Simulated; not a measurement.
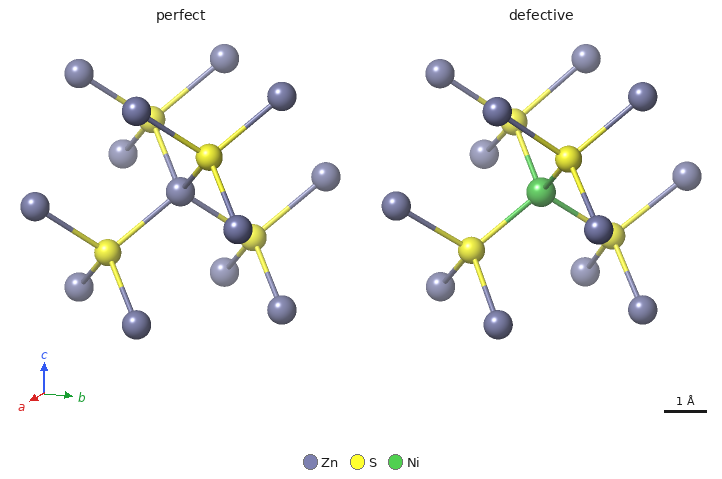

Left: perfect ZnS. Right: the same region with one point defect, after relaxing the atoms in a supercell of 64 sites. Style: ball-and-stick. Shown: the atoms within 3.8 Å of one point, slightly off an axis.

These are results of DFT, PBEsol, PAW, plane waves, not measurements. (plane-wave cutoff 420 eV; k-point mesh 1 × 1 × 1; mesh shifted by (0.25, 0.25, 0.25); collinear spin) Fermi-Dirac smearing of 0.01 eV. A uniform background neutralises the charged cell. The axes drawn are those of the host's conventional cell.

Q: What kind of defect was made?

A: A zinc atom is replaced by nickel.

The charge state of the cell is +1.

Q: What does the relaxation do around it?

A: In the host the Zn atom has 4 S at 2.32 Å; the Ni atom ends with 4 S at 2.22 Å. Of the host's atoms, a sulfur atom moves furthest from its site, by 0.13 Å. The cell's net moment is 3.00 μB.

Limits of the set-up: the cell is charged, on a uniform background, and energies carry no finite-size correction.

The PBEsol relaxation behind this (64 atoms in its input) took 9.3 s of wall time on one NVIDIA GB200 GPU, with 8 threads of Arm Neoverse V2. The machine was shared, so the time is rough. The program was a development build.
